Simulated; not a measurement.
# OH on Fe(110): change of the work function, part 7 of 7

How does OH on the top site change the work function of Fe(110) as the layer fills?

Plane-wave DFT, LDA, built-in PAW.

So far, work function, upper face (eV): step 2 (the clean slab) 5.03; step 7 (the slab at 0.25 ML, atoms frozen) 3.50; step 8 (the substrate of the 0.25 ML cell alone) 5.01; step 9 (the adsorbate layer of the 0.25 ML cell alone) 6.12; step 11 (varying the input: basis.ecutrho_ratio = 12 and basis.ecutwfc = "29.4 Ry") 2.21.

## 12. A changed input: scf.convergence.dr2_threshold = 1e-09

System of this step: Fe(110). The cell holds 4 atoms: 4 Fe. Its edges and angles: a = 2.485 Å, b = 2.485 Å, c = 24.088 Å, α = 90.0°, β = 90.0°, γ = 70.5°. Vacuum lies along c.

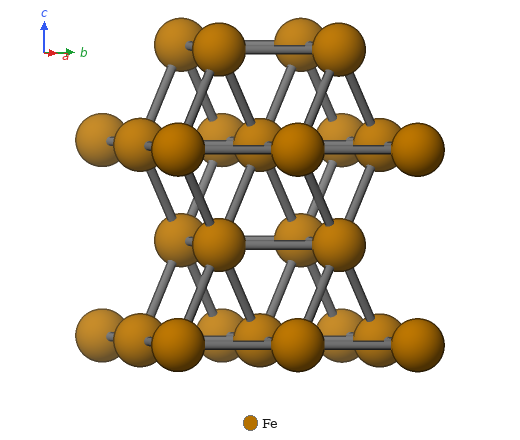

The cell of this step (iron orange). 2×2×1 cells are drawn. Some periodic images of atoms are drawn too.

Another changed input: it repeats the earlier run at 0 ML with scf.convergence.dr2_threshold from 1e-08 to 1e-09.

File input.yaml:

```yaml
crystal:
  lattice:
    - [2.029396462, -1.435, 0.0]
    - [2.029396462, 1.435, 0.0]
    - [0.0, 0.0, 24.088189386]
  atoms:
    - { symbol: Fe, position: [0.0, 0.0, 0.3736270857], spin: 2.5 }
    - { symbol: Fe, position: [0.5, 0.5, 0.4578756952], spin: 2.5 }
    - { symbol: Fe, position: [0.0, 0.0, 0.5421243048], spin: 2.5 }
    - { symbol: Fe, position: [0.5, 0.5, 0.6263729143], spin: 2.5 }
magnetization:
  spin_polarized: true
kpoints:
  mp_grid: { grid: [13, 13, 1] }
hamiltonian:
  xc: lda
scf:
  occupations: { method: fermi_dirac, width: 0.1 }
  convergence: { dr2_threshold: 1.0e-09 }
efield:
  axis: 3
  dipole_correction: true
  ramp_position: 0.97
  ramp_width: 0.06
relax:
  f_tol: 0.02
  max_steps: 60
  constraints: [{ sites: [0, 1] }]
output:
  write_potential: true
  write_density: true
  volumetric_format: npy
```

Started as:

```bash
$ dft run input.yaml --threads 4 --pin off --max-ram 12288MiB --backend cpu --events-out ev --progress --plain --runs-dir out
```

Numbers of over 12 decimals in the logs are rounded to 6 here.

What it wrote:

```text
[...]
Crystal: 4 atoms, lattice volume = 140.298 Å³
Basis set: ecut = 420 eV, 2715 PW (Γ)
Bands: 45, of which v1, the nominal top of the filled ones, is band 32 counted from 1 (31 counted from 0)
Symmetry: 4 space group operations
k-points: 49 of 169
[...]
Starting moments: Σ|m| = 10 μB on 4 of 4 sites
[...]
SCF iter   1: F=—  HF=-17676.837258 eV  |F-HF|=—  |Δ(HF+E_count)|=         —  Δρ=4.25e-2 (↑2.19e-2 ↓4.25e-2)  dr2=9.09e0  dr2_m=3.77e-1  M=9.508 μB ∫|m|=9.575 μB  β_m=1.00  ethr=3.10e-3  p=0.000 e·Å  D=4.69e-13 V/Å  ΔV_dip=-0.00 eV  dr2_dipole=1.18e-8  V_vac-E_F(+/−)=7.83/7.83 eV  ⟨swp⟩=11.6  Hψ=23829  notcnv=0  defer=47
[...]
SCF iter  18: F=-17677.146032 eV  HF=-17677.146032 eV  |F-HF|=6.55e-11  |Δ(HF+E_count)|=   6.56e-9  Δρ=4.95e-8 (↑4.95e-8 ↓4.60e-8)  dr2=2.82e-11  dr2_m=8.14e-14  M=9.888 μB ∫|m|=10.102 μB  ethr=1.00e-12  p=0.000 e·Å  D=2.87e-8 V/Å  ΔV_dip=-0.00 eV  dr2_dipole=4.57e-12  V_vac-E_F(+/−)=5.09/5.09 eV  ⟨swp⟩=5.6  Hψ=19605  notcnv=0
SCF 1 converged in 18 iterations: F = -17677.146032 eV  dr2 = 2.82e-11
[...]
relax step   1: F+E_penalty+E_count = -17677.14603237 eV  Δ(F+E_penalty+E_count) = +0.000e0 eV  max|allowed force component| = 9.123e-1 eV/Å  Δτ_max = 0.0000 Å  (18 SCF iters, accepted)
[...]
SCF iter  15: F=-17677.259885 eV  HF=-17677.259885 eV  |F-HF|=2.11e-10  |Δ(HF+E_count)|=  6.91e-11  Δρ=1.86e-7 (↑1.81e-7 ↓1.86e-7)  dr2=2.11e-10  dr2_m=3.96e-12  M=9.609 μB ∫|m|=9.808 μB  ethr=1.12e-12  p=0.001 e·Å  D=1.16e-3 V/Å  ΔV_dip=-0.03 eV  dr2_dipole=1.57e-12  V_vac-E_F(+/−)=5.06/5.09 eV  ⟨swp⟩=6.0  Hψ=23063  notcnv=0
SCF 2 converged in 15 iterations: F = -17677.259885 eV  dr2 = 2.11e-10
[...]
relax step   2: F+E_penalty+E_count = -17677.25988516 eV  Δ(F+E_penalty+E_count) = -1.139e-1 eV  max|allowed force component| = 5.711e-1 eV/Å  Δτ_max = 0.1661 Å  (15 SCF iters, accepted)
[...]
SCF iter  15: F=-17677.311238 eV  HF=-17677.311238 eV  |F-HF|=2.00e-10  |Δ(HF+E_count)|=  1.86e-10  Δρ=2.20e-7 (↑2.20e-7 ↓1.89e-7)  dr2=2.42e-10  dr2_m=6.86e-12  M=9.270 μB ∫|m|=9.455 μB  ethr=1.00e-12  p=0.002 e·Å  D=2.35e-3 V/Å  ΔV_dip=-0.06 eV  dr2_dipole=6.47e-14  V_vac-E_F(+/−)=5.03/5.09 eV  ⟨swp⟩=6.0  Hψ=23964  notcnv=0
SCF 3 converged in 15 iterations: F = -17677.311238 eV  dr2 = 2.42e-10
relax step   3: F+E_penalty+E_count = -17677.31123752 eV  Δ(F+E_penalty+E_count) = -5.135e-2 eV  max|allowed force component| = 4.156e-2 eV/Å  Δτ_max = 0.1948 Å  (15 SCF iters, accepted)
SCF iter   1: F=—  HF=-17677.311487 eV  |F-HF|=—  |Δ(HF+E_count)|=         —  Δρ=5.18e-4 (↑5.18e-4 ↓4.16e-4)  dr2=8.97e-4  dr2_m=2.02e-4  M=9.283 μB ∫|m|=9.468 μB  β_m=1.00  ethr=1.55e-5  p=0.002 e·Å  D=2.35e-3 V/Å  ΔV_dip=-0.06 eV  dr2_dipole=2.51e-4  V_vac-E_F(+/−)=5.03/5.09 eV  ⟨swp⟩=2.3  Hψ=8667  notcnv=0  defer=196
[...]
SCF iter  13: F=-17677.311384 eV  HF=-17677.311384 eV  |F-HF|=2.91e-11  |Δ(HF+E_count)|=  2.18e-11  Δρ=1.54e-7 (↑6.10e-8 ↓1.54e-7)  dr2=1.05e-10  dr2_m=6.51e-12  M=9.284 μB ∫|m|=9.469 μB  ethr=1.00e-12  p=0.002 e·Å  D=2.27e-3 V/Å  ΔV_dip=-0.05 eV  dr2_dipole=5.52e-12  V_vac-E_F(+/−)=5.03/5.09 eV  ⟨swp⟩=6.0  Hψ=21009  notcnv=0
SCF 4 converged in 13 iterations: F = -17677.311384 eV  dr2 = 1.05e-10
relax step   4: F+E_penalty+E_count = -17677.31138425 eV  Δ(F+E_penalty+E_count) = -1.467e-4 eV  max|allowed force component| = 2.691e-3 eV/Å  Δτ_max = 0.0075 Å  (13 SCF iters, accepted)
[...]
SCF converged after 13 iterations
Magnetization: 9.2839 μB (36.6420 up, 27.3580 down)
Absolute magnetization: 9.4694 μB (∫|ρ↑−ρ↓|, with the PAW one-centre terms)
[...]
Per-site moments (μB) at R_I (Å): [(2.564621, 1.025266), (2.176354, 0.974817), (2.030181, 0.958533), (2.339762, 0.958533)]
Free energy (F): -17677.311384 eV
[...]
Internal energy: -17677.140505 eV  (E = F + TS)
E sigma→0 (E₀):  -17677.225945 eV
Entropy (-TS):   -0.170879 eV (-42.720 meV/atom)
Fermi energy:    2.595480 eV
Dipole field:    D = 0.002271 V/Å  (p = 0.001761 e·Å, saw-weighted, corrected)
Work function:   Φ+ = 5.0313 eV   Φ− = 5.0860 eV
[...]
--- Forces (eV/Å), atoms counted from 1 ---
  atom   1  Fe     0.00000000     0.00000000     0.91375821
  atom   2  Fe     0.00000000     0.00000000    -0.91264352
  atom   3  Fe     0.00000000     0.00000000     0.00153396
  atom   4  Fe     0.00000000     0.00000000    -0.00269077
  max |Σ_I F_I| component: 4.21e-5 eV/Å
--- Band table (eV; the first three rows and the last of 98) ---
  k-point 0 ↑: bands = [... 28 lower, 0.9778, 1.3574, 1.4390, 1.5321, 1.5439, 1.5677, 1.6196, 1.6223, ... 9 higher]
  k-point 1 ↑: bands = [... 28 lower, 1.0880, 1.2026, 1.3120, 1.4214, 1.5006, 1.5392, 1.5889, 1.6507, ... 9 higher]
  k-point 2 ↑: bands = [... 28 lower, 0.9044, 1.0267, 1.2541, 1.2888, 1.4969, 1.5223, 1.5685, 1.6385, ... 9 higher]
  k-point 48 ↓: bands = [... 28 lower, 3.7362, 3.9390, 4.0151, 4.5426, 4.5720, 4.6179, 4.8353, 4.9677, ... 9 higher]
--- Relaxed structure (4 steps of the walk, 4 accepted, 0 SCFs on fresh bases) ---
  F+E_penalty+E_count = -17677.31138425 eV   max|allowed force component| = 2.691e-3 eV/Å
  atoms:
    - { symbol: Fe, position: [0.0, 0.0, 0.373627] }
    - { symbol: Fe, position: [0.5, 0.5, 0.457876] }
    - { symbol: Fe, position: [0.0, 0.0, 0.535823] }
    - { symbol: Fe, position: [0.5, 0.5, 0.611698] }
```

It took 1.8 min on 4 threads of Arm Neoverse V1, shared host; peak memory 0.73 GiB; 6.7 min of CPU time.

The steps of the relaxation:

```csv
step,energy less that of the first step (eV),largest force component (eV/Å)
1,0.0000,0.9123
2,-0.1139,0.5711
3,-0.1652,0.0416
4,-0.1654,0.0027
```

The run keeps the 4 symmetry operations that it works with, so distortions that break them were not tested.

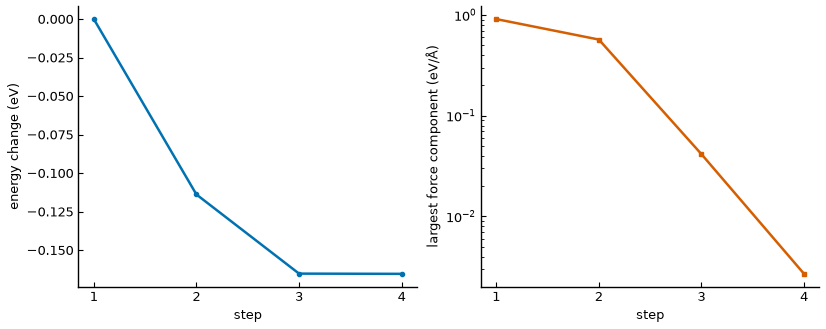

Energy and largest force along the relaxation.

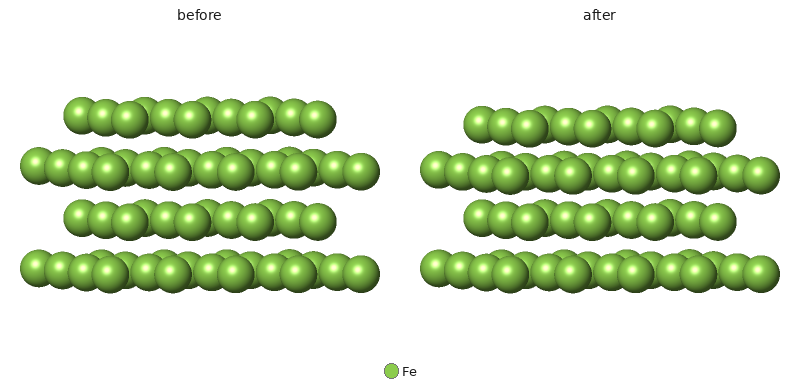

The structure before and after the relaxation, drawn at the same scale.

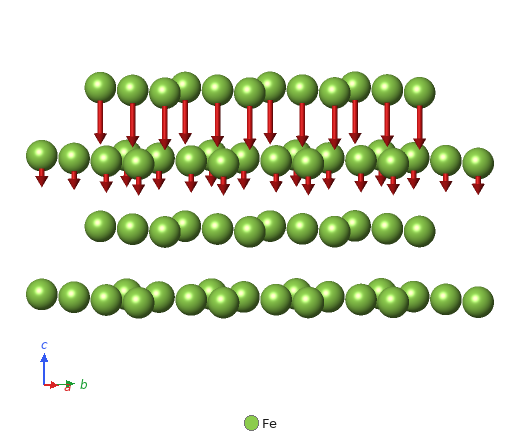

Displacements in the relaxation, exaggerated; the longest in the cell stands for 0.35 Å. 3×4×1 cells are drawn. Some periodic images of atoms are drawn too.

The atoms that moved most (Å):

```
atom     dx     dy      dz  length
 Fe4  0.000  0.000  -0.353   0.353
 Fe3  0.000  0.000  -0.152   0.152
```

The relaxed structure:

```cif
data_structure
_symmetry_space_group_name_H-M 'P 1'
_symmetry_Int_Tables_number 1
_cell_length_a 2.4855
_cell_length_b 2.4855
_cell_length_c 24.0882
_cell_angle_alpha 90.000
_cell_angle_beta 90.000
_cell_angle_gamma 70.529
_cell_volume 140.30
loop_
_atom_site_label
_atom_site_type_symbol
_atom_site_fract_x
_atom_site_fract_y
_atom_site_fract_z
_atom_site_occupancy
Fe1 Fe 0.00000 0.00000 0.37363 1
Fe2 Fe 0.50000 0.50000 0.45788 1
Fe3 Fe 0.00000 0.00000 0.53582 1
Fe4 Fe 0.50000 0.50000 0.61170 1
```

Numbers from this step:

```
energy at zero smearing        : -17677.2259 eV
total moment                   : 9.284 μB
site moments                   : 2.565, 2.176, 2.030, 2.340 μB
work function, upper face      : 5.031 eV
work function, lower face      : 5.086 eV
dipole along the normal        : 0.001761 e·Å
step between the vacuum levels : -0.05469 eV
```

| quantity | this run | earlier run | difference |
| --- | --- | --- | --- |
| work function, upper face (eV) | 5.031 | 5.032 | -3.4e-4 |
| work function, lower face (eV) | 5.086 | 5.086 | 3.7e-4 |
| dipole along the normal (e·Å) | 0.001761 | 0.001738 | 2.3e-5 |
| total moment (μB) | 9.284 | 9.284 | -1.6e-5 |

Nothing in the table moves by 0.01 in its unit (for the dipole 0.5 % and 5e-5 e·Å). The run took 61 SCF cycles against 55.

First to last step the energy falls by 0.165 eV; the largest move, 0.35 Å, is that of Fe4. Judged within 0.08 Å, the space group went from Cmme to Cmm2.

## 13. What came out

* work function of the clean face: 5.03 eV
* work function at 0.25 ML: 3.50 eV
* work function at 0.5 ML: 2.76 eV
* work function at 1 ML: 2.21 eV
* dipole per adsorbate at 0.25 ML, positive end outwards: 0.93 D
* step of the potential from the moved charge at 0.25 ML, upper less lower side, atoms held: 0.920 eV

OH lowers the work function of Fe(110) at the lowest coverage, by 1.53 eV: the adsorbate layer has its positive end outwards. The dipole per adsorbate falls from 0.93 to 0.43 D as the layer fills. Neighbouring dipoles depolarise each other, and heights and bonding change with coverage too. The slab has 4 layers, at the tabulated experimental lattice constant, one starting site was run, and quantum-size effects of a slab this thin can reach one or two tenths of an eV. The magnetic order is the one reached from the typed start; other orders were not compared.

[Logs are printed without paths, hosts, clocks, repeated set-up lines and the standing remarks that a program may print on its own settings, such as how far it seeks lower states.]

[Hosts, paths, dates, database ids (printed as entryN), source tags and the programs' standing remarks are cut or masked in the printed files.]

[Maps of the electrostatic potential energy from the program leave out the sawtooth potential of an applied field or a dipole correction, so their vacuum need not be flat; planar profiles and work functions include it.]
